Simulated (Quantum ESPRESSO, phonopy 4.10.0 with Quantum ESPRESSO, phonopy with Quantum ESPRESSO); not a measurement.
# WS2, 3 layers: zone-centre modes from displaced atoms

Is this structure of WS2, 3 layers stable at the zone centre?

Main program and level: Quantum ESPRESSO 7.5; DFT PBEsol+D3, plane waves, GBRV ultrasoft pseudopotentials (first level).

### Step 1. The starting structure

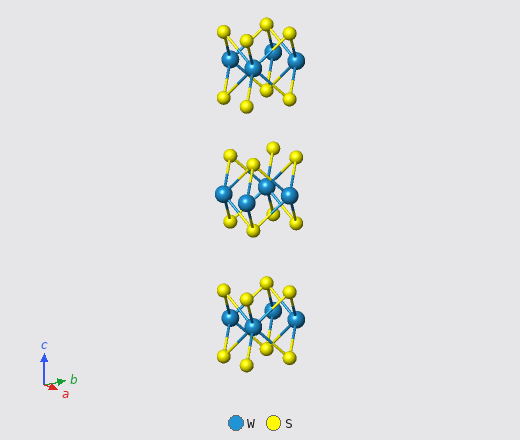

Start, viewed slightly off an axis; tungsten blue, sulfur yellow. 2×2×1 cells are drawn.

The cell holds 9 atoms: 3 W and 6 S. Its edges and angles: a = 3.155 Å, b = 3.155 Å, c = 30.460 Å, α = 90.0°, β = 90.0°, γ = 120.0°. Vacuum lies along c.

Structure file:

```
W S
1.0
     1.57750   -2.73231    0.00000
     1.57750    2.73231    0.00000
     0.00000    0.00000   30.46000
W S
3 6
Direct
  0.33333 0.66667 0.29777
  0.66667 0.33333 0.50000
  0.33333 0.66667 0.70223
  0.66667 0.33333 0.34931
  0.66667 0.33333 0.24622
  0.33333 0.66667 0.55154
  0.33333 0.66667 0.44846
  0.66667 0.33333 0.75378
  0.66667 0.33333 0.65069
```

### Step 2. The level's own cell, Quantum ESPRESSO PBEsol+D3

A level has its own equilibrium cell, which is sought here; levels that aren't relaxed below take the first one's cell. Plane waves with GBRV ultrasoft potentials: the basis doesn't move with the atoms and converges with the cutoff.

Contents of relax.py:

```python
import os
import numpy as np
from ase.io import read, write
from ase.calculators.espresso import Espresso, EspressoProfile
from ase.constraints import FixSymmetry
from ase.optimize import BFGS
from ase.filters import FrechetCellFilter

def calculator(label):
    return Espresso(profile=EspressoProfile(command='mpirun -n 16 pw.x -nk 16', pseudo_dir=os.path.abspath('pseudo')), directory=label,
                    pseudopotentials={'W': 'W.upf', 'S': 'S.upf'}, kpts=(9, 9, 1),
                    input_data=dict(ecutwfc=54.0, ecutrho=324.0, occupations='smearing', smearing='gaussian', degauss=0.002, conv_thr=1e-10,
                                    mixing_beta=0.7, electron_maxstep=200, tprnfor=True, tstress=True, vdw_corr='dft-d3', dftd3_version=3))

atoms = read('POSCAR')
atoms.set_constraint(FixSymmetry(atoms, symprec=1e-3))
atoms.calc = calculator('relax')
opt = BFGS(FrechetCellFilter(atoms, mask=[1, 1, 0, 0, 0, 1]), trajectory='relax.traj')
if not opt.run(fmax=0.002, steps=80):
    raise RuntimeError('relaxation not converged')
print('cell', atoms.cell.cellpar().round(4), 'volume per atom', round(atoms.get_volume() / len(atoms), 4))
```

Contents of POSCAR:

```
W  S 
 1.0000000000000000
     1.5774999999999999   -2.7323101489399035    0.0000000000000000
     1.5774999999999999    2.7323101489399035    0.0000000000000000
     0.0000000000000000    0.0000000000000000   30.4600000000000009
 W   S  
   3   6
Direct
  0.3333333333333333  0.6666666666666666  0.2977675640183847
  0.6666666666666666  0.3333333333333334  0.4999999999999999
  0.3333333333333333  0.6666666666666666  0.7022324359816152
  0.6666666666666666  0.3333333333333334  0.3493105712409718
  0.6666666666666666  0.3333333333333334  0.2462245567957977
  0.3333333333333333  0.6666666666666666  0.5515430072225870
  0.3333333333333333  0.6666666666666666  0.4484569927774130
  0.6666666666666666  0.3333333333333334  0.7537754432042022
  0.6666666666666666  0.3333333333333334  0.6506894287590281
```

Command:

```
> python relax.py
```

What it wrote:

```text
[banners, grids, parts of the stress and lines that vanish by symmetry left out]
[clock times left out]
Step          Energy          fmax
BFGS:    0    -8461.370858        0.239401
BFGS:    1    -8461.373341        0.211087
BFGS:    2    -8461.377917        0.101889
BFGS:    3    -8461.378716        0.092789
[...]
BFGS:   16    -8461.385024        0.005222
BFGS:   17    -8461.385026        0.000621
cell [  3.1368   3.1368  30.46    90.      90.     120.    ] volume per atom 28.84
```

It took 11 min on 16 MPI ranks of Arm Neoverse V2, shared host; 3 h of CPU time.

The steps of the relaxation:

```
step  energy less that of the first step (eV)  largest force (eV/Å)  volume (Å³)
   1                                   0.0000                0.1268       262.58
   2                                  -0.0025                0.0849       262.38
   3                                  -0.0071                0.0858       261.52
   4                                  -0.0079                0.0928       261.29
   5                                  -0.0118                0.0680       259.65
   6                                  -0.0123                0.0287       259.39
   7                                  -0.0124                0.0096       259.41
   8                                  -0.0124                0.0108       259.43
   9                                  -0.0124                0.0189       259.49
  10                                  -0.0125                0.0296       259.58
  11                                  -0.0127                0.0422       259.68
  12                                  -0.0132                0.0562       259.81
  13                                  -0.0137                0.0573       259.85
  14                                  -0.0140                0.0362       259.74
  15                                  -0.0141                0.0175       259.58
  16                                  -0.0142                0.0114       259.54
  17                                  -0.0142                0.0052       259.55
  18                                  -0.0142                0.0006       259.56
```

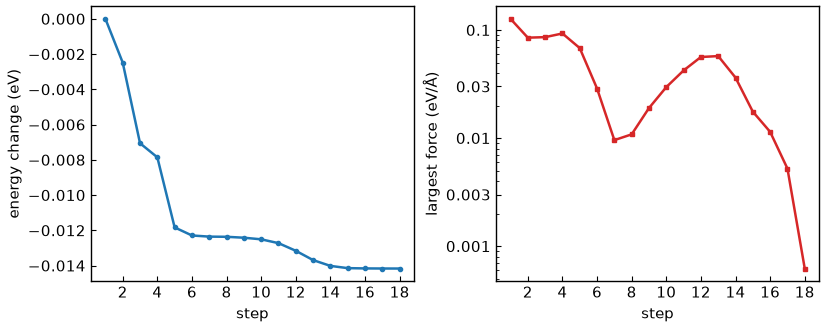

Energy and largest force along the relaxation.

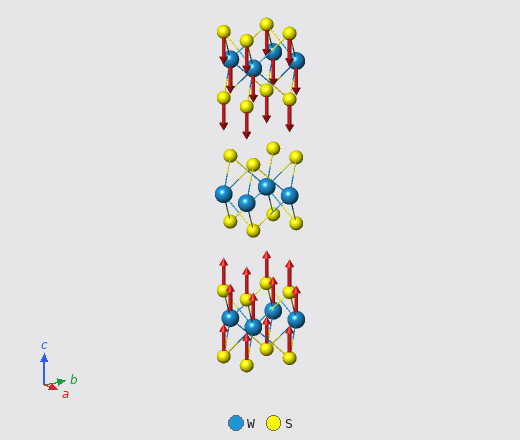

Displacements in the relaxation, exaggerated, measured against the changing cell; the longest in the cell stands for 0.07 Å. 2×2×1 cells are drawn.

```
cell as run  before  after  change
      a (Å)   3.155  3.137  -0.6 %
      b (Å)   3.155  3.137  -0.6 %
```

The atoms that moved most (Å, along periodic axes as changes of fractional coordinates times the final cell, across vacuum about the mean position):

| atom | dx | dy | dz | length |
| --- | --- | --- | --- | --- |
| S4 | 0.000 | 0.000 | 0.067 | 0.067 |
| S9 | 0.000 | 0.000 | -0.067 | 0.067 |
| W1 | 0.000 | 0.000 | 0.067 | 0.067 |
| W3 | 0.000 | 0.000 | -0.067 | 0.067 |
| S5 | 0.000 | 0.000 | 0.067 | 0.067 |
| S8 | 0.000 | 0.000 | -0.067 | 0.067 |

The relaxed structure:

```
CELL_PARAMETERS angstrom
1.56841 -2.71656 0.00000
1.56841 2.71656 0.00000
0.00000 0.00000 30.46000
ATOMIC_POSITIONS crystal
W 0.33333 0.66667 0.29997
W 0.66667 0.33333 0.50000
W 0.33333 0.66667 0.70003
S 0.66667 0.33333 0.35152
S 0.66667 0.33333 0.24842
S 0.33333 0.66667 0.55154
S 0.33333 0.66667 0.44846
S 0.66667 0.33333 0.75158
S 0.66667 0.33333 0.64848
```

Worked out from the results:

* area per atom: 0.947 Å²

The cutoff is raised for this step, since the stress converges more slowly than the forces and a low one would shrink the cell.

### Step 3. Forces on displaced atoms, Quantum ESPRESSO PBEsol+D3 (own cell)

At the zone centre all cells move alike, so single atoms of the unit cell are moved, by 0.02 Å along the few directions that symmetry leaves unlike. In this tall cell the chosen directions point almost along c, so the in-plane shifts are only some thousandths of an Å and the in-plane and shear modes carry more noise.

Contents of forces.py:

```python
import os
import numpy as np
from ase.io import read, write
from ase.calculators.espresso import Espresso, EspressoProfile
from glob import glob

def calculator(label):
    return Espresso(profile=EspressoProfile(command='mpirun -n 16 pw.x -nk 16', pseudo_dir=os.path.abspath('pseudo')), directory=label,
                    pseudopotentials={'W': 'W.upf', 'S': 'S.upf'}, kpts=(9, 9, 1),
                    input_data=dict(ecutwfc=40.0, ecutrho=240.0, occupations='smearing', smearing='gaussian', degauss=0.002, conv_thr=1e-10,
                                    mixing_beta=0.7, electron_maxstep=200, tprnfor=True, tstress=False, vdw_corr='dft-d3', dftd3_version=3))

forces = []
for name in sorted(glob('POSCAR-*')):
    atoms = read(name, format='vasp')
    atoms.calc = calculator(name.replace('POSCAR', 'disp'))
    forces.append(atoms.get_forces())
    print(name, 'energy', round(atoms.get_potential_energy(), 6), 'eV  largest force', round(float(abs(forces[-1]).max()), 5), 'eV/A', flush=True)
np.save('forces.npy', np.array(forces))
```

Contents of POSCAR:

```
W  S 
 1.0000000000000000
     1.5684054962846155   -2.7165580064352346    0.0000000000000000
     1.5684054962846150    2.7165580064352342    0.0000000000000000
     0.0000000000000000    0.0000000000000000   30.4600000000000009
 W   S  
   3   6
Direct
  0.3333333333333333  0.6666666666666666  0.2999736000000000
  0.6666666666666666  0.3333333333333334  0.4999999999999999
  0.3333333333333333  0.6666666666666666  0.7000264000000000
  0.6666666666666666  0.3333333333333334  0.3515218000000000
  0.6666666666666666  0.3333333333333334  0.2484177000000000
  0.3333333333333333  0.6666666666666666  0.5515395000000000
  0.3333333333333333  0.6666666666666666  0.4484604999999999
  0.6666666666666666  0.3333333333333334  0.7515823000000000
  0.6666666666666666  0.3333333333333334  0.6484781999999999
```

Contents of displace.py:

```python
import phonopy
from phonopy.interface.calculator import read_crystal_structure, write_supercells_with_displacements

cell, info = read_crystal_structure('POSCAR', interface_mode='vasp')
ph = phonopy.Phonopy(cell, supercell_matrix=[1, 1, 1], primitive_matrix='P')
ph.generate_displacements(distance=0.02)
write_supercells_with_displacements('vasp', ph.supercell, ph.supercells_with_displacements)
ph.save('phonopy_disp.yaml')
print(len(ph.supercells_with_displacements), 'displaced supercells of', len(ph.supercell), 'atoms')
```

Command:

```
> python displace.py
> python forces.py
```

What it wrote:

```text
[banners, grids, parts of the stress and lines that vanish by symmetry left out]
POSCAR-001 energy -8461.148913 eV  largest force 0.67089 eV/A
POSCAR-002 energy -8461.148892 eV  largest force 0.67222 eV/A
[...]
POSCAR-008 energy -8461.152012 eV  largest force 0.36301 eV/A
POSCAR-009 energy -8461.151743 eV  largest force 0.38703 eV/A
```

Run time: 8.2 min. Hardware: 16 MPI ranks.

The largest force components lie between 0.36 and 0.67 eV/Å. The forces are taken at 40 Ry, well under the cutoff of the relaxation, so they carry a larger basis error.

### Step 4. Force constants by phonopy, Quantum ESPRESSO PBEsol+D3 (own cell)

Forces over shifts give the constants, symmetry fills in the rest, and the drift of the forces is removed so that the acoustic modes vanish at Γ.

Contents of phonons.py:

```python
import numpy as np
import phonopy

ph = phonopy.load('phonopy_disp.yaml', produce_fc=False, is_nac=False)
f = np.load('forces.npy')
ph.forces = f - f.mean(axis=1, keepdims=True)
ph.produce_force_constants()
ph.symmetrize_force_constants()
ph.run_qpoints([[0, 0, 0]])
print('THz', np.round(ph.qpoints.frequencies[0], 3))
ph.set_irreps([0, 0, 0], degeneracy_tolerance=0.05)
ph.show_irreps()
```

Command:

```
> python phonons.py
```

What it wrote:

```text
THz [-0.     0.     0.     0.414  0.414  0.678  0.723  0.723  1.172  8.867
  8.867  8.89   8.89   8.921  8.921 10.683 10.683 10.7   10.7   10.701
 10.701 12.471 12.515 12.591 13.145 13.192 13.223]

-------------------------------
  Irreducible representations
-------------------------------
q-point: [0. 0. 0.]
Point group: -6m2
Point group at q-point: -6m2

Original rotation matrices:

     1         2         3         4         5         6
 --------  --------  --------  --------  --------  --------
  1  0  0  -1  1  0   0 -1  0   1  0  0  -1  1  0   0 -1  0
  0  1  0  -1  0  0   1 -1  0   0  1  0  -1  0  0   1 -1  0
  0  0  1   0  0 -1   0  0  1   0  0 -1   0  0  1   0  0 -1

     7         8         9        10        11        12
 --------  --------  --------  --------  --------  --------
  0 -1  0   1  0  0  -1  1  0   0 -1  0   1  0  0  -1  1  0
 -1  0  0   1 -1  0   0  1  0  -1  0  0   1 -1  0   0  1  0
  0  0 -1   0  0  1   0  0 -1   0  0  1   0  0 -1   0  0  1

Transformation matrix:

 1.000  0.000  0.000
-0.000  1.000  0.000
 0.000  0.000  1.000

Rotation matrices after transformation matrix:

     E        S3        C3        sgh       C3        S3
 --------  --------  --------  --------  --------  --------
  1  0  0  -1  1  0   0 -1  0   1  0  0  -1  1  0   0 -1  0
  0  1  0  -1  0  0   1 -1  0   0  1  0  -1  0  0   1 -1  0
  0  0  1   0  0 -1   0  0  1   0  0 -1   0  0  1   0  0 -1

    C'2       sgv       C'2       sgv       C'2       sgv
 --------  --------  --------  --------  --------  --------
  0 -1  0   1  0  0  -1  1  0   0 -1  0   1  0  0  -1  1  0
 -1  0  0   1 -1  0   0  1  0  -1  0  0   1 -1  0   0  1  0
  0  0 -1   0  0  1   0  0 -1   0  0  1   0  0 -1   0  0  1

Character table:

  1 (  -0.000): Not found. Try adjusting tolerance value in IRREPS.
    ( 3,   0.0) ( 2, 180.0) ( 0,   0.0) ( 1,   0.0) ( 0,   0.0) ( 2, 180.0)
    ( 1, 180.0) ( 1,   0.0) ( 1, 180.0) ( 1,   0.0) ( 1, 180.0) ( 1,   0.0)

  4 (   0.414): E''
    ( 2,   0.0) ( 1,   0.0) ( 1, 180.0) ( 2, 180.0) ( 1, 180.0) ( 1,   0.0)
    ( 0,   0.0) ( 0,   0.0) ( 0,   0.0) ( 0,   0.0) ( 0,   0.0) ( 0,   0.0)

  6 (   0.678): Not found. Try adjusting tolerance value in IRREPS.
    ( 3,   0.0) ( 0,   0.0) ( 0,   0.0) ( 3,   0.0) ( 0,   0.0) ( 0,   0.0)
    ( 1,   0.0) ( 1,   0.0) ( 1,   0.0) ( 1,   0.0) ( 1,   0.0) ( 1,   0.0)

  9 (   1.172): A2''
    ( 1,   0.0) ( 1, 180.0) ( 1,   0.0) ( 1, 180.0) ( 1,   0.0) ( 1, 180.0)
    ( 1, 180.0) ( 1,   0.0) ( 1, 180.0) ( 1,   0.0) ( 1, 180.0) ( 1,   0.0)

 10 (   8.867): Not found. Try adjusting tolerance value in IRREPS.
    ( 6,   0.0) ( 1,   0.0) ( 3, 180.0) ( 2, 180.0) ( 3, 180.0) ( 1,   0.0)
    ( 0,   0.0) ( 0,   0.0) ( 0,   0.0) ( 0,   0.0) ( 0,   0.0) ( 0,   0.0)

 16 (  10.683): Not found. Try adjusting tolerance value in IRREPS.
    ( 6,   0.0) ( 1, 180.0) ( 3, 180.0) ( 2,   0.0) ( 3, 180.0) ( 1, 180.0)
    ( 0,   0.0) ( 0,   0.0) ( 0,   0.0) ( 0,   0.0) ( 0,   0.0) ( 0,   0.0)

 22 (  12.471): Not found. Try adjusting tolerance value in IRREPS.
    ( 2,   0.0) ( 0,   0.0) ( 2,   0.0) ( 0,   0.0) ( 2,   0.0) ( 0,   0.0)
    ( 0,   0.0) ( 2,   0.0) ( 0,   0.0) ( 2,   0.0) ( 0,   0.0) ( 2,   0.0)

 24 (  12.591): A1'
    ( 1,   0.0) ( 1,   0.0) ( 1,   0.0) ( 1,   0.0) ( 1,   0.0) ( 1,   0.0)
    ( 1,   0.0) ( 1,   0.0) ( 1,   0.0) ( 1,   0.0) ( 1,   0.0) ( 1,   0.0)

 25 (  13.145): Not found. Try adjusting tolerance value in IRREPS.
    ( 3,   0.0) ( 1, 180.0) ( 3,   0.0) ( 1, 180.0) ( 3,   0.0) ( 1, 180.0)
    ( 1, 180.0) ( 3,   0.0) ( 1, 180.0) ( 3,   0.0) ( 1, 180.0) ( 3,   0.0)
```

Numbers from this step:

| Quantity | Value |
| --- | --- |
| highest optical zone-centre mode (no LO-TO term) | 441.1 cm⁻¹ |
| lowest optical zone-centre mode | 13.8 cm⁻¹ |

No LO-TO term; unit eigenvectors of the mass-weighted matrix. The modes at Γ (shares of kinetic energy by element, %):

| mode | frequency (cm⁻¹) | W % | S % |
| --- | --- | --- | --- |
| 1 | 0.0 | 74 | 26 |
| 2 | 0.0 | 74 | 26 |
| 3 | 0.0 | 74 | 26 |
| 4 | 13.8 | 74 | 26 |
| 5 | 13.8 | 74 | 26 |
| 6 | 22.6 | 74 | 26 |
| 7 | 24.1 | 74 | 26 |
| 8 | 24.1 | 74 | 26 |
| 9 | 39.1 | 75 | 25 |
| 10 | 295.8 | 0 | 100 |
| 11 | 295.8 | 0 | 100 |
| 12 | 296.6 | 0 | 100 |
| 13 | 296.6 | 0 | 100 |
| 14 | 297.6 | 0 | 100 |
| 15 | 297.6 | 0 | 100 |
| 16 | 356.4 | 26 | 74 |
| 17 | 356.4 | 26 | 74 |
| 18 | 356.9 | 26 | 74 |
| 19 | 356.9 | 26 | 74 |
| 20 | 356.9 | 26 | 74 |
| 21 | 356.9 | 26 | 74 |
| 22 | 416.0 | 0 | 100 |
| 23 | 417.4 | 0 | 100 |
| 24 | 420.0 | 0 | 100 |
| 25 | 438.5 | 26 | 74 |
| 26 | 440.0 | 25 | 75 |
| 27 | 441.1 | 25 | 75 |

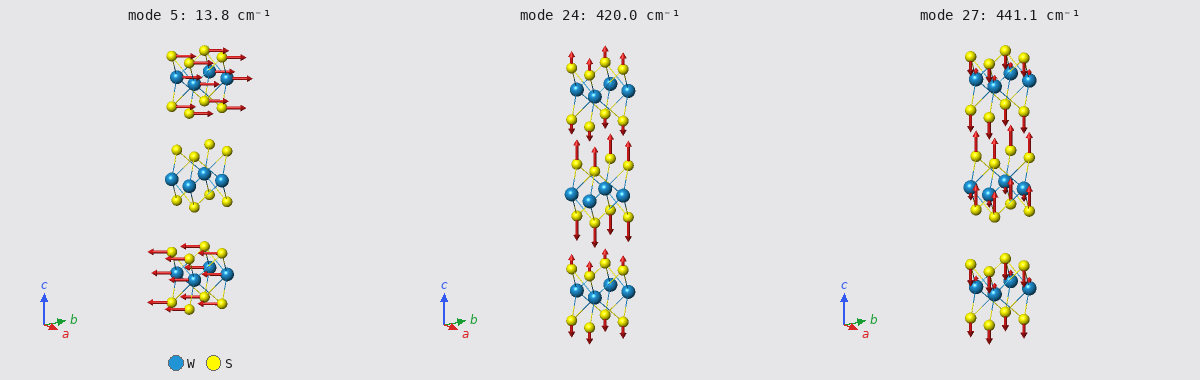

Displacement patterns of modes 5, 24 and 27 at Γ; arrows are exaggerated. 2×2×1 cells are drawn.

The lowest optical mode at Γ lies at 14 cm⁻¹. The 6 lowest optical modes, in which whole layers slide or breathe, lie at 14, 23, 24 and 39 cm⁻¹.

### Step 5. Relaxing the cell, Quantum ESPRESSO LDA

A level has its own equilibrium cell, which is sought here; levels that aren't relaxed below take the first one's cell. Plane waves with JTH PAW potentials: the basis doesn't move with the atoms and converges with the cutoff.

The potential files change with the level, under the same file names as before.

This step: DFT LDA, scalar-relativistic, plane waves, JTH PAW pseudopotentials (Quantum ESPRESSO 7.5).

Changes to relax.py since step 2:

```diff
@@ -11,4 +11,4 @@
                     pseudopotentials={'W': 'W.upf', 'S': 'S.upf'}, kpts=(9, 9, 1),
-                    input_data=dict(ecutwfc=54.0, ecutrho=324.0, occupations='smearing', smearing='gaussian', degauss=0.002, conv_thr=1e-10,
-                                    mixing_beta=0.7, electron_maxstep=200, tprnfor=True, tstress=True, vdw_corr='dft-d3', dftd3_version=3))
+                    input_data=dict(ecutwfc=54.0, ecutrho=270.0, occupations='smearing', smearing='gaussian', degauss=0.002, conv_thr=1e-10,
+                                    mixing_beta=0.7, electron_maxstep=200, tprnfor=True, tstress=True))
```

POSCAR is that of step 3.

Command:

```
> python relax.py
```

What it wrote:

```text
[banners, grids, parts of the stress and lines that vanish by symmetry left out]
[clock times left out]
Step          Energy          fmax
BFGS:    0   -35483.789647        0.292988
BFGS:    1   -35483.795503        0.190105
BFGS:    2   -35483.801104        0.062131
BFGS:    3   -35483.801249        0.058579
[...]
BFGS:   17   -35483.802483        0.002305
BFGS:   18   -35483.802484        0.000628
cell [  3.1268   3.1268  30.46    90.      90.     120.    ] volume per atom 28.6568
```

The job ended after 7.6 min (16 MPI ranks; 2 h of CPU time).

Step by step:

| step | energy less that of the first step (eV) | largest force (eV/Å) | volume (Å³) |
| --- | --- | --- | --- |
| 1 | 0.0000 | 0.2930 | 259.56 |
| 2 | -0.0059 | 0.1901 | 259.39 |
| 3 | -0.0115 | 0.0265 | 258.94 |
| 4 | -0.0116 | 0.0188 | 258.88 |
| 5 | -0.0124 | 0.0655 | 258.32 |
| 6 | -0.0126 | 0.0532 | 258.07 |
| 7 | -0.0127 | 0.0100 | 257.87 |
| 8 | -0.0127 | 0.0031 | 257.88 |
| 9 | -0.0127 | 0.0027 | 257.89 |
| 10 | -0.0127 | 0.0046 | 257.89 |
| 11 | -0.0127 | 0.0061 | 257.89 |
| 12 | -0.0127 | 0.0059 | 257.90 |
| 13 | -0.0128 | 0.0106 | 257.90 |
| 14 | -0.0128 | 0.0145 | 257.89 |
| 15 | -0.0128 | 0.0179 | 257.88 |
| 16 | -0.0128 | 0.0152 | 257.87 |
| 17 | -0.0128 | 0.0078 | 257.88 |
| 18 | -0.0128 | 0.0023 | 257.90 |
| 19 | -0.0128 | 0.0006 | 257.91 |

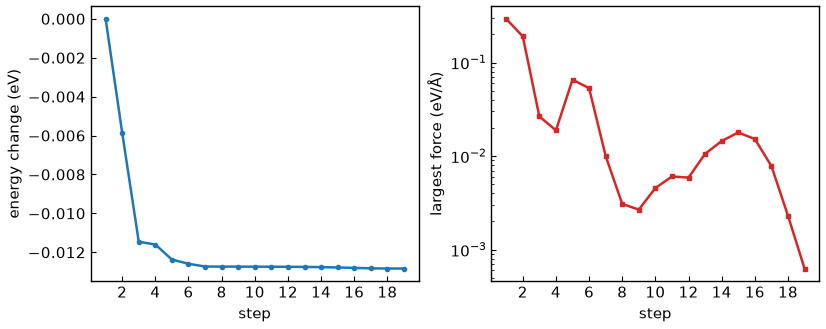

Energy and largest force along the relaxation.

```
cell as run  before  after  change
      a (Å)   3.137  3.127  -0.3 %
      b (Å)   3.137  3.127  -0.3 %
```

The atoms that moved most (Å, along periodic axes as changes of fractional coordinates times the final cell, across vacuum about the mean position):

```
atom     dx     dy      dz  length
  S8  0.000  0.000  -0.026   0.026
  S5  0.000  0.000   0.026   0.026
  W3  0.000  0.000  -0.015   0.015
  W1  0.000  0.000   0.015   0.015
  S7  0.000  0.000   0.008   0.008
  S6  0.000  0.000  -0.008   0.008
  S4  0.000  0.000   0.007   0.007
  S9  0.000  0.000  -0.007   0.007
```

Final coordinates:

```
CELL_PARAMETERS angstrom
1.56342 -2.70792 0.00000
1.56342 2.70792 0.00000
0.00000 0.00000 30.46000
ATOMIC_POSITIONS crystal
W 0.33333 0.66667 0.30047
W 0.66667 0.33333 0.50000
W 0.33333 0.66667 0.69953
S 0.66667 0.33333 0.35176
S 0.66667 0.33333 0.24927
S 0.33333 0.66667 0.55128
S 0.33333 0.66667 0.44872
S 0.66667 0.33333 0.75073
S 0.66667 0.33333 0.64824
```

Numbers from this step:

```
area per atom : 0.941 Å²
```

The cutoff is raised for this step, since the stress converges more slowly than the forces and a low one would shrink the cell.

(Part 1 of 2 ends here.)

[Host names and launcher messages were left out of these logs when they were recorded.]

[Logs are printed without paths, hosts, clocks, repeated set-up lines and the standing remarks that a program may print on its own settings, such as how far it seeks lower states.]

[Hosts, paths, dates, database ids (printed as entryN), source tags and the programs' standing remarks are cut or masked in the printed files.]
